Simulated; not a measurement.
C₄H₁₂GeO

```xyz
18

Ge    0.4069    1.6255    0.4220
H     0.5498    1.5791    1.9613
H     1.8100    1.7177   -0.2249
C    -0.7825    3.0474   -0.1412
H    -1.7783    2.8934    0.2999
H    -0.8786    3.0435   -1.2365
H    -0.3994    4.0262    0.1818
O    -0.3642    0.1279   -0.1716
C     0.3341   -1.0954   -0.2595
C    -0.4275   -1.9803   -1.2293
C     0.4886   -1.7429    1.1092
H     1.3498   -0.9186   -0.6762
H    -1.4435   -2.1672   -0.8469
H     0.0791   -2.9474   -1.3700
H    -0.5180   -1.4838   -2.2065
H     1.0594   -1.0983    1.7959
H    -0.5025   -1.9206    1.5563
H     1.0170   -2.7060    1.0362
```

Geometry: PBE0-D4/def2-SVP.

Level of theory: RKS PBE0-D4/def2-TZVP.

Question: What will maps of the electron density and electron localisation function show?

Answer: C–C (1.52 Å): the density is about 1.7 e/Å³ at the midpoint; the ELF peaks at about 0.95 between the atoms; a covalent bond.
C–H (1.10 Å): the density is about 2 e/Å³ at the midpoint; the ELF climbs to about 1 towards the hydrogen, as it does in any bond to H (an ordinary covalent bond to hydrogen).

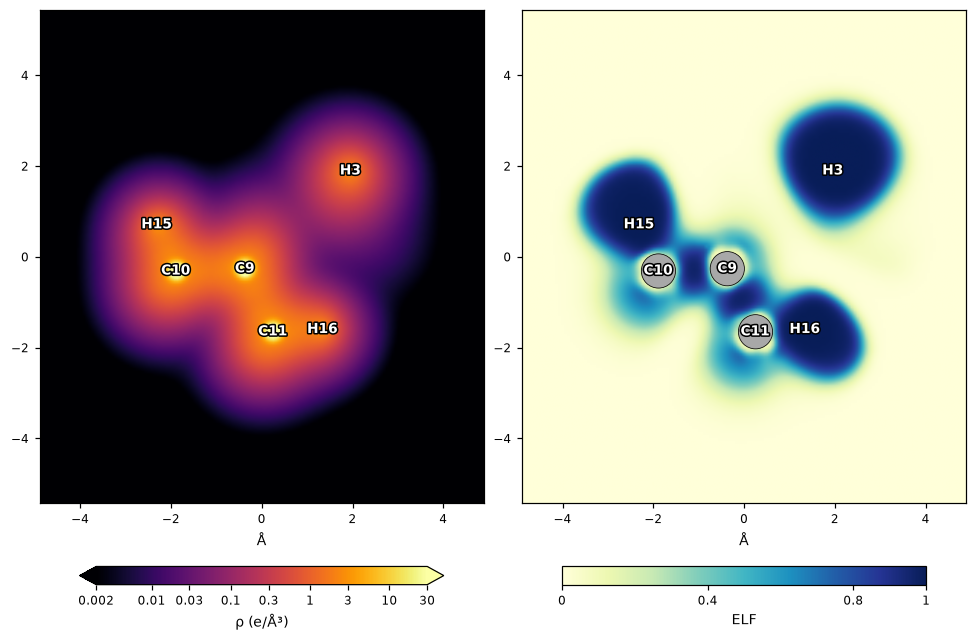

Computed electron density and electron localisation function on the plane of atoms C10, C9 and C11, in this order. Grey discs cover the atomic cores in the ELF map. 

Run time: the PBE0-D4/def2-TZVP single point behind this (18 atoms in its input) took 6 s of wall time on 4 threads of Arm Neoverse V1. Launch command: `dft run in.yaml --threads 4 --pin off --events-out ev --progress --plain --max-ram 4787MiB`. The host was shared, so the time is rough. The program was a development build.
